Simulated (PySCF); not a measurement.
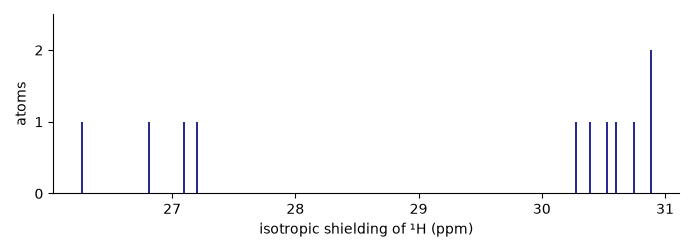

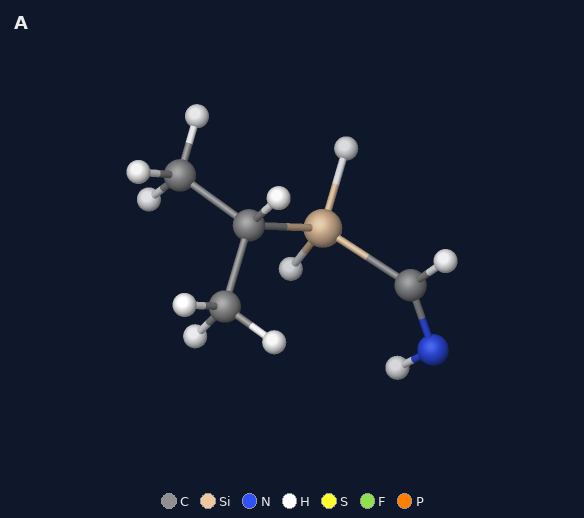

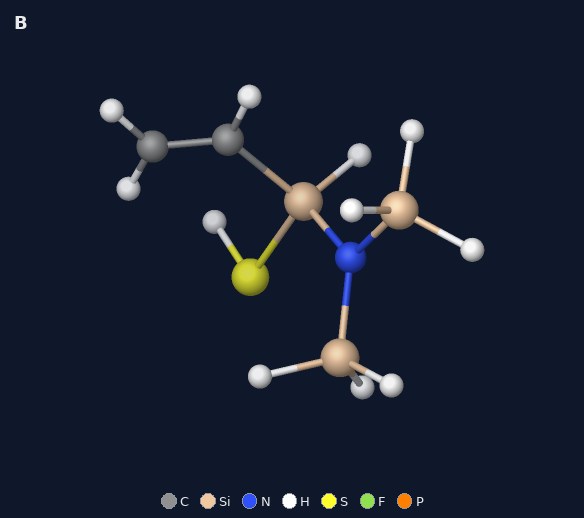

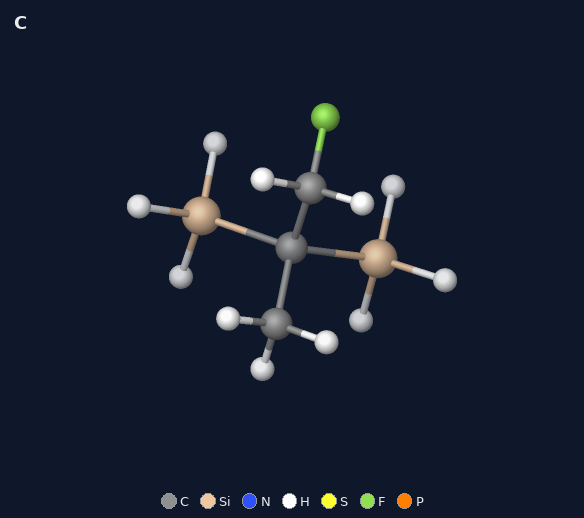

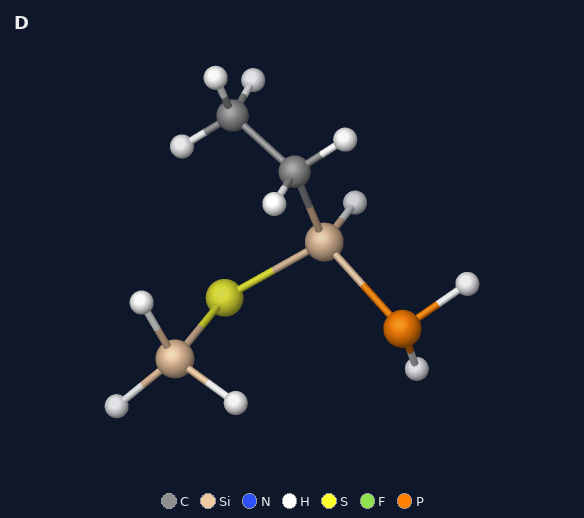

The sticks are computed shieldings of one of the molecules, for one fixed geometry (GFN2-xTB) with near-equal lines merged to their mean. Low shielding means a high chemical shift. Method: GIAO PBE0/pcSseg-1 NMR shielding, non-relativistic, gas phase (PySCF 2.14.0).

Question: Which molecule gives this pattern?

Answer: D, `CC[Si@@H](P)S[SiH3]`. Its 11 H atoms give lines at 26.27, 26.81, 27.09, 27.20, 30.28, 30.39, 30.53, 30.60, 30.75, 30.88 (2 atoms) ppm.

The geometry is semi-empirical. Around P, Si such bond lengths and angles can be off by a tenth of an ångström or more and by several degrees, and values that hang on the shape move with them.

Cost: 4 timed runs behind this (PBE0/pcSseg-1 NMR shielding; inputs of 17 to 18 atoms) needed 45 s to 2.2 min of wall time each, on one thread of Intel Xeon at 2.5 GHz or Intel Xeon at 2.7 GHz. The hosts were shared with other jobs, which can slow a run.
